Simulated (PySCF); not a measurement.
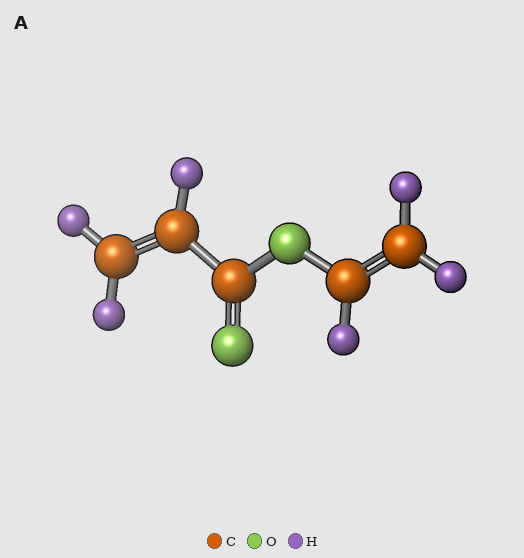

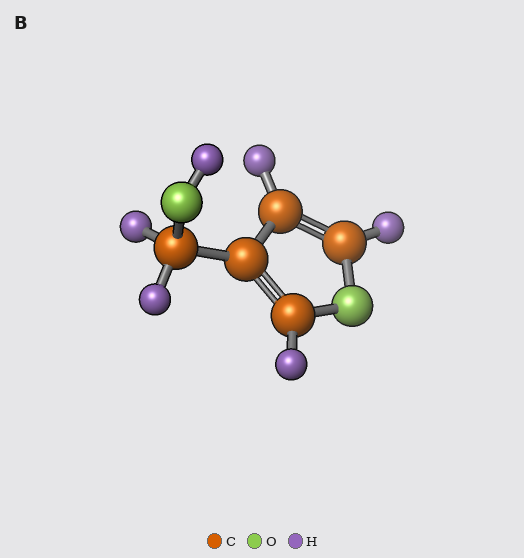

2 stationary structures of one formula. Geometries: PBE0-D3(BJ)/def2-SVP. Electronic energies: PBE0-D3(BJ)/def2-SVP (PySCF 2.14.0), without zero-point energy. No frequency run is at hand to confirm each as a minimum. Each is one conformer, not always the lowest.

> How are they related?

They are constitutional isomers of C5H6O2: A `C=COC(=O)C=C`, B `OCc1ccoc1`.

> Which structure is the most stable?

B is lowest; A lies 19.1 kJ/mol above it.

Cost: of two timed runs behind this (PBE0-D3(BJ)/def2-SVP geometry optimisation; inputs of 13 atoms), the shorter took 30 s of wall time and the longer 32 s, on one thread (processor not recorded).
